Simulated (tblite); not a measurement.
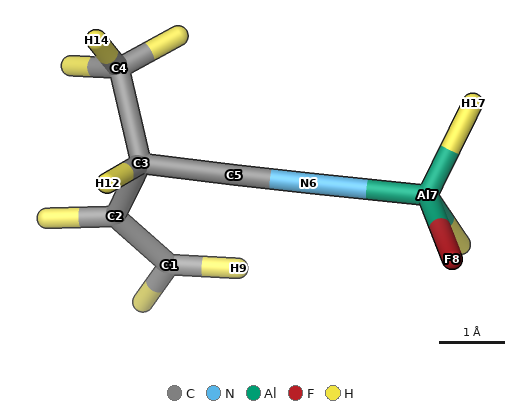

**Figure 1.** The starting structure (stick view, seen at a tilt; atoms are numbered from 1 in the order of the input). Sticks mark near contacts. Bond lengths as drawn: Al–F 1.82 Å, Al–H 1.58 to 1.60 Å, Al–N 1.88 Å, C–C 1.34 to 1.55 Å, C–H 1.08 to 1.10 Å and C–N 1.15 Å.

Geometry relaxation of C5H9AlFN (part 1 of 2)

System: C5H9AlFN.
Method: GFN2-xTB geometry optimisation, gas phase (tblite 0.8.0).

It belongs to a series of runs on one base structure; here: constitutional isomer.

The input
```
{"job": {"kind": "relax", "xc": "GFN2-xTB", "basis": "xTB"}, "charge": 0, "multiplicity": 1}
C     -1.270600    -1.762400     0.052600
C     -1.846300    -0.599800     0.388200
C     -1.088400     0.612300     0.757400
C     -1.433600     1.770400    -0.208000
C      0.332200     0.251400     0.646100
N      1.451500    -0.016600     0.557800
Al     3.283900    -0.435500     0.416200
F      4.040800    -0.559500     2.064100
H     -0.202400    -1.917500     0.002800
H     -1.925800    -2.593100    -0.184200
H     -2.934400    -0.561900     0.415700
H     -1.345000     0.938500     1.768900
H     -0.622300     1.850400    -0.928000
H     -1.488400     2.696700     0.367700
H     -2.377700     1.515800    -0.717500
H      3.371700    -1.845800    -0.299200
H      4.047800     0.668700    -0.460900
```

The first line tells a small driver script what to run in tblite; the rest is the geometry in Å.

Launched with:
```bash
OMP_NUM_THREADS=1 python <driver script> task.json out
```

Output
```
step      E/eV     max force
  0    -654.32639    3.455
  1    -654.61350    2.248
  2    -654.71258    5.564
  3    -654.83573    2.995
  4    -654.89162    0.842
  5    -654.91976    0.443
  6    -654.94092    0.268
  7    -654.95593    0.318
  8    -654.96723    0.369
  9    -654.97804    0.338
 10    -654.98576    0.182
 11    -654.99105    0.170
 12    -654.99654    0.222
 13    -655.00355    0.249
 14    -655.01005    0.179
 15    -655.01406    0.121
 16    -655.01642    0.117
 17    -655.01879    0.183
 18    -655.02123    0.170
 19    -655.02354    0.101
 20    -655.02551    0.100
 21    -655.02703    0.091
 22    -655.02806    0.076
 23    -655.02889    0.063
 24    -655.03001    0.083
 25    -655.03179    0.123
 26    -655.03431    0.152
 27    -655.03712    0.143
 28    -655.04009    0.179
 29    -655.04382    0.179
 30    -655.04855    0.241
 31    -655.05399    0.264
 32    -655.05910    0.206
 33    -655.06348    0.193
 34    -655.06756    0.160
 35    -655.07067    0.256
 36    -655.07141    0.265
 37    -655.07550    0.121
 38    -655.07724    0.089
 39    -655.07943    0.093
 40    -655.08113    0.119
 41    -655.08327    0.108
 42    -655.08542    0.114
 43    -655.08783    0.123
 44    -655.09006    0.148
 45    -655.09170    0.125
 46    -655.09352    0.144
 47    -655.09517    0.092
 48    -655.09713    0.139
 49    -655.09915    0.145
 50    -655.10122    0.123
 51    -655.10307    0.126
 52    -655.10486    0.096
 53    -655.10639    0.108
 54    -655.10759    0.104
 55    -655.10849    0.070
 56    -655.10914    0.063
 57    -655.10983    0.060
 58    -655.11047    0.066
 59    -655.11108    0.066
 60    -655.11165    0.061
 61    -655.11223    0.052
 62    -655.11275    0.054
 63    -655.11313    0.039
 64    -655.11337    0.036
 65    -655.11356    0.030
 66    -655.11380    0.037
 67    -655.11413    0.044
 68    -655.11446    0.044
 69    -655.11470    0.030
 70    -655.11483    0.028
 71    -655.11495    0.030
 72    -655.11511    0.043
 73    -655.11533    0.046
 74    -655.11556    0.035
 75    -655.11576    0.034
 76    -655.11594    0.033
 77    -655.11614    0.040
 78    -655.11635    0.040
 79    -655.11653    0.034
 80    -655.11670    0.032
 81    -655.11691    0.039
 82    -655.11721    0.053
 83    -655.11762    0.054
 84    -655.11808    0.052
 85    -655.11852    0.052
 86    -655.11897    0.070
 87    -655.11942    0.078
 88    -655.11985    0.065
 89    -655.12023    0.051
 90    -655.12057    0.047
 91    -655.12090    0.059
 92    -655.12121    0.055
 93    -655.12152    0.038
 94    -655.12186    0.045
 95    -655.12225    0.060
 96    -655.12262    0.051
 97    -655.12295    0.055
 98    -655.12323    0.051
 99    -655.12352    0.067
100    -655.12380    0.068
101    -655.12401    0.040
102    -655.12414    0.025
103    -655.12423    0.034
104    -655.12432    0.039
105    -655.12440    0.029
106    -655.12444    0.013
107    -655.12447    0.018
108    -655.12450    0.018
109    -655.12454    0.035
110    -655.12460    0.017
111    -655.12468    0.020
112    -655.12473    0.025
113    -655.12477    0.015
114    -655.12481    0.017
115    -655.12488    0.025
116    -655.12497    0.028
117    -655.12508    0.029
118    -655.12524    0.033
119    -655.12552    0.050
120    -655.12600    0.084
121    -655.12680    0.113
122    -655.12778    0.111
123    -655.12880    0.077
124    -655.12971    0.090
125    -655.13066    0.171
126    -655.13184    0.188
127    -655.13348    0.134
128    -655.13609    0.076
129    -655.13817    0.094
130    -655.14002    0.098
131    -655.14120    0.107
132    -655.14191    0.069
133    -655.14239    0.056
134    -655.14296    0.089
135    -655.14351    0.072
136    -655.14400    0.070
137    -655.14459    0.068
138    -655.14564    0.069
139    -655.14725    0.084
140    -655.14813    0.082
141    -655.14852    0.074
142    -655.14915    0.064
143    -655.14979    0.049
144    -655.15088    0.086
145    -655.15237    0.093
146    -655.15322    0.082
147    -655.15396    0.055
148    -655.15443    0.046
149    -655.15486    0.026
150    -655.15502    0.030
151    -655.15518    0.021
152    -655.15528    0.025
153    -655.15539    0.020
154    -655.15551    0.026
155    -655.15561    0.032
156    -655.15570    0.026
157    -655.15576    0.020
158    -655.15580    0.022
159    -655.15583    0.023
160    -655.15589    0.022
161    -655.15594    0.020
162    -655.15598    0.018
163    -655.15602    0.018
164    -655.15607    0.019
165    -655.15611    0.018
166    -655.15615    0.014
167    -655.15619    0.014
168    -655.15622    0.013
169    -655.15625    0.018
170    -655.15629    0.017
171    -655.15633    0.023
172    -655.15638    0.023
173    -655.15647    0.027
174    -655.15661    0.037
175    -655.15682    0.040
176    -655.15705    0.032
177    -655.15728    0.033
178    -655.15748    0.033
179    -655.15768    0.040
180    -655.15788    0.036
181    -655.15807    0.033
182    -655.15827    0.031
183    -655.15857    0.046
184    -655.15892    0.054
185    -655.15934    0.044
186    -655.15957    0.039
187    -655.15971    0.042
188    -655.15981    0.017
189    -655.15986    0.009
```

Trajectory as extended XYZ (Å, eV, eV/Å), 13 of the 190 frames kept, from step=0 to step=189
```
17
Properties=species:S:1:pos:R:3:forces:R:3 step=0 energy=-654.32639
C    -1.2706   -1.7624    0.0526   -0.9150   0.5640   0.1380
C    -1.8463   -0.5998    0.3882   -0.0890  -2.1610  -0.3000
C    -1.0884    0.6123    0.7574    1.1200   0.2210  -0.2550
C    -1.4336    1.7704   -0.2080    0.2190  -0.1510   0.0810
C     0.3322    0.2514    0.6461   -0.2120   0.6690   0.5510
N     1.4515   -0.0166    0.5578   -1.5500   0.4790   0.0960
Al    3.2839   -0.4355    0.4162    3.2070  -0.7210   1.0640
F     4.0408   -0.5595    2.0641   -1.2820   0.2850  -1.7780
H    -0.2024   -1.9175    0.0028   -0.2630  -0.0810  -0.0180
H    -1.9258   -2.5931   -0.1842    0.3630   0.0500  -0.0270
H    -2.9344   -0.5619    0.4157    0.3080   0.2840   0.0610
H    -1.3450    0.9385    1.7689    0.2670  -0.2020   0.1790
H    -0.6223    1.8504   -0.9280   -0.2500   0.1790  -0.2320
H    -1.4884    2.6967    0.3677   -0.2060  -0.0790  -0.3820
H    -2.3777    1.5158   -0.7175    0.4730   0.4600   0.2290
H     3.3717   -1.8458   -0.2992   -0.5180   0.2510   0.2260
H     4.0478    0.6687   -0.4609   -0.6710  -0.0460   0.3670
17
Properties=species:S:1:pos:R:3:forces:R:3 step=16 energy=-655.01642
C    -1.3052   -1.8237    0.0345    0.0000  -0.0140  -0.0010
C    -1.8136   -0.6595    0.3838    0.0070  -0.0110   0.0030
C    -1.0263    0.5850    0.7314    0.0050   0.0280   0.0520
C    -1.3847    1.7573   -0.2077    0.0040   0.0120  -0.0370
C     0.3800    0.3299    0.6970    0.0220   0.0210   0.0080
N     1.5026    0.1100    0.6427    0.0640  -0.0080  -0.0330
Al    3.4102   -0.4756    0.3912    0.0050   0.0160   0.1160
F     3.8442   -0.5041    1.9899   -0.0100  -0.0180   0.0610
H    -0.2430   -1.9967   -0.0207    0.0060  -0.0010  -0.0400
H    -1.9367   -2.6600   -0.2069   -0.0300  -0.0130   0.0160
H    -2.8795   -0.4961    0.4602   -0.0370  -0.0860  -0.0630
H    -1.2828    0.8549    1.7623   -0.0130   0.0410   0.0880
H    -0.6438    1.8633   -0.9942    0.0240  -0.0350  -0.0540
H    -1.4449    2.6971    0.3338    0.0540  -0.0170   0.0310
H    -2.3465    1.5631   -0.6739   -0.0400   0.0310   0.0040
H     3.2351   -1.8619   -0.2712   -0.0700   0.0290  -0.0450
H     3.9278    0.7290   -0.4124    0.0080   0.0260  -0.1050
17
Properties=species:S:1:pos:R:3:forces:R:3 step=32 energy=-655.05910
C    -1.2803   -1.8516    0.0040    0.0160   0.0450   0.0250
C    -1.7976   -0.6930    0.3653    0.0000  -0.0870   0.0460
C    -1.0441    0.5616    0.7537    0.0050  -0.0260  -0.0200
C    -1.3372    1.7346   -0.2074   -0.0510   0.0110   0.0270
C     0.3697    0.3634    0.7383    0.0710  -0.0200   0.0950
N     1.5075    0.2588    0.6602    0.0290   0.0520   0.0330
Al    3.3633   -0.3989    0.4137    0.0180  -0.1460  -0.1250
F     3.8166   -0.5094    2.0021    0.0240   0.0340   0.0710
H    -0.2211   -2.0315   -0.0683    0.0660   0.0800   0.0080
H    -1.9098   -2.6931   -0.2307   -0.0360   0.0470  -0.0170
H    -2.8674   -0.5651    0.4423   -0.0800  -0.0060  -0.0540
H    -1.3499    0.8279    1.7770    0.0370   0.0150  -0.0830
H    -0.6927    1.6654   -1.0849   -0.2040   0.0000   0.0300
H    -1.1558    2.6905    0.2801    0.0520  -0.0490  -0.0140
H    -2.3816    1.6958   -0.5108    0.0650   0.0150  -0.0580
H     2.9736   -1.7556   -0.2444    0.0080   0.0500  -0.0050
H     3.9998    0.7122   -0.4507   -0.0210  -0.0150   0.0400
17
Properties=species:S:1:pos:R:3:forces:R:3 step=47 energy=-655.09517
C    -1.2361   -1.8446   -0.0188    0.0250   0.0310   0.0160
C    -1.7944   -0.7119    0.3625    0.0550   0.0030  -0.0570
C    -1.0523    0.5458    0.7580    0.0100  -0.0140   0.0400
C    -1.3428    1.7065   -0.2141   -0.0080  -0.0190   0.0350
C     0.3694    0.3876    0.7904    0.0250   0.0240  -0.0120
N     1.5151    0.3776    0.7715    0.0380  -0.0560   0.0010
Al    3.3234   -0.4061    0.4290    0.0350   0.0410  -0.0750
F     3.8262   -0.5130    2.0050   -0.0110  -0.0500   0.0050
H    -0.1668   -1.9756   -0.0644    0.0210   0.0250   0.0070
H    -1.8273   -2.7003   -0.2984   -0.0250   0.0490   0.0190
H    -2.8696   -0.5931    0.3996    0.0240  -0.0380  -0.0020
H    -1.3671    0.8358    1.7699   -0.0560  -0.0060   0.0090
H    -0.8949    1.5013   -1.1833   -0.0610   0.0040  -0.0200
H    -0.9290    2.6329    0.1744    0.0130   0.0370  -0.0260
H    -2.4159    1.8223   -0.3311   -0.0350   0.0010  -0.0230
H     2.8175   -1.7025   -0.2661   -0.0060  -0.0190   0.0490
H     4.0376    0.6493   -0.4447   -0.0440  -0.0130   0.0350
17
Properties=species:S:1:pos:R:3:forces:R:3 step=63 energy=-655.11313
C    -1.1528   -1.8131   -0.0274    0.0060   0.0070  -0.0030
C    -1.7440   -0.6975    0.3513    0.0020  -0.0060  -0.0040
C    -1.0508    0.5821    0.7643    0.0120   0.0060  -0.0080
C    -1.3949    1.7140   -0.2223    0.0080  -0.0020   0.0120
C     0.3721    0.4327    0.8156    0.0330  -0.0130  -0.0170
N     1.5156    0.3545    0.8271   -0.0300   0.0180  -0.0010
Al    3.3062   -0.4512    0.4402    0.0010   0.0240  -0.0060
F     3.8479   -0.6154    1.9970   -0.0010  -0.0200   0.0180
H    -0.0817   -1.9285   -0.0578    0.0250   0.0230   0.0200
H    -1.7319   -2.6698   -0.3252   -0.0030  -0.0120   0.0010
H    -2.8218   -0.6110    0.3584   -0.0180  -0.0150   0.0250
H    -1.3902    0.8694    1.7699    0.0020  -0.0280  -0.0130
H    -1.1007    1.4326   -1.2300    0.0140   0.0050  -0.0130
H    -0.8807    2.6312    0.0516   -0.0060   0.0260  -0.0010
H    -2.4670    1.8902   -0.2069   -0.0100   0.0110  -0.0030
H     2.7872   -1.7449   -0.2445   -0.0130  -0.0070  -0.0070
H     3.9807    0.6366   -0.4220   -0.0210  -0.0190   0.0020
17
Properties=species:S:1:pos:R:3:forces:R:3 step=79 energy=-655.11653
C    -1.1166   -1.8083   -0.0242    0.0070   0.0020   0.0180
C    -1.7316   -0.7036    0.3488    0.0020   0.0160   0.0000
C    -1.0514    0.5872    0.7497    0.0010   0.0200  -0.0080
C    -1.4034    1.7254   -0.2269   -0.0070   0.0170  -0.0090
C     0.3723    0.4495    0.7997   -0.0120  -0.0010   0.0250
N     1.5160    0.3851    0.8288    0.0210   0.0070  -0.0040
Al    3.2813   -0.4670    0.4444    0.0050   0.0040   0.0090
F     3.8263   -0.6784    1.9952   -0.0030   0.0120  -0.0060
H    -0.0418   -1.8877   -0.0605    0.0060  -0.0110  -0.0030
H    -1.6721   -2.6881   -0.3004    0.0030   0.0130  -0.0110
H    -2.8110   -0.6389    0.3764    0.0020  -0.0170   0.0010
H    -1.3863    0.8664    1.7591   -0.0090  -0.0050  -0.0080
H    -1.1123    1.4571   -1.2398    0.0110  -0.0080   0.0160
H    -0.8897    2.6420    0.0544   -0.0180  -0.0040  -0.0080
H    -2.4756    1.9027   -0.2073    0.0000  -0.0100   0.0040
H     2.7378   -1.7516   -0.2368   -0.0160  -0.0120  -0.0280
H     3.9510    0.6202   -0.4212    0.0080  -0.0220   0.0100
```

Cost: the GFN2-xTB geometry optimisation behind this (17 atoms in its input) took 1.4 s on one thread of Arm Neoverse V1, with a peak memory of 0.18 GiB. The host was shared with other jobs, which can slow a run.
